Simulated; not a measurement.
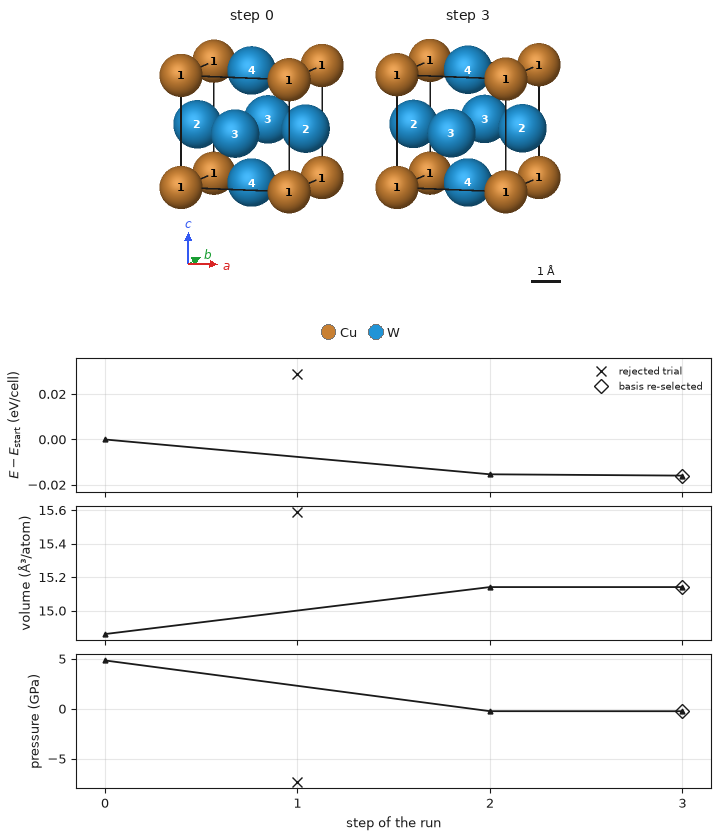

First and last geometry of a relaxation of a crystal of CuW3 (built on the Cu3Au (L1_2)_221 type) (coarse preliminary run), with the history of the run. Style: spheres-only. Shown: the cell of the calculation, slightly off an axis.

Case: Cu3Au (L1_2) type (Pm-3m, No. 221).

Level of theory: DFT PBE, scalar-relativistic, plane waves, PAW.

Input file:
```yaml
crystal:
  lattice:
    - [3.9027229029, 0.0, 0.0]
    - [0.0, 3.9027229029, 0.0]
    - [0.0, 0.0, 3.9027229029]
  atoms:
    - { symbol: Cu, position: [0.0, 0.0, 0.0] }
    - { symbol: W, position: [0.0, 0.5, 0.5] }
    - { symbol: W, position: [0.5, 0.0, 0.5] }
    - { symbol: W, position: [0.5, 0.5, 0.0] }
basis:
  ecutwfc: 420
kpoints:
  mp_grid: { grid: [4, 4, 4] }
hamiltonian:
  xc: pbe
scf:
  occupations: { method: gaussian, width: 0.1 }
  lower_state_search: "off"
output:
  forces: true
  stress: true
  eigenvalues: true
relax:
  adjacent_minimum: "off"
  f_tol: 0.04
  max_steps: 70
  cell: { stress_tol: 0.4 }
```

Run as
```bash
dft run input.yaml --threads 1 --pin off --max-ram 2560MiB --backend cpu --events-out ev --progress --plain --runs-dir out
```

Did the run converge, and what did it change?

Answer. It converged. After 1 accepted move (3 points after the start) the energy has fallen by 15.9 meV per cell of the calculation. All forces vanish by symmetry, so only the cell relaxes. Pressure: 4.84 GPa at the start and −0.24 GPa at the end. The line search rejected the trial step at point 1 of the run, counted from 0. The SCF was repeated once at an unchanged geometry on a basis and grid sized afresh for the cell, which shifted the energy by 0.6 meV per cell of the calculation at most. The atoms keep their places relative to the cell (all moves are under 0.005 Å). The drawn cell changes as follows: a = b = c 3.903 → 3.927 Å (+0.6 %); the volume changes by +1.9 %. Near-neighbour distances that change, for instance: Cu1–W2 2.760 → 2.777 Å, W2–W3 2.760 → 2.777 Å. The space group stays Pm-3m (No. 221).

```
step  E − E(0), meV/atom  pressure, GPa  volume, Å³/atom                      note
   0                0.00           4.84           14.861                          
   1                7.21          -7.36           15.588                  rejected
   2               -3.84          -0.23           15.141                          
   3               -3.98          -0.24           15.141  same geometry, new basis
```

Limits of the set-up: the k-point mesh may be coarse for a cell with partly filled bands.

The PBE cell relaxation behind this (4 atoms in its input) took 14 s on one thread (processor not recorded). The program was a development build.
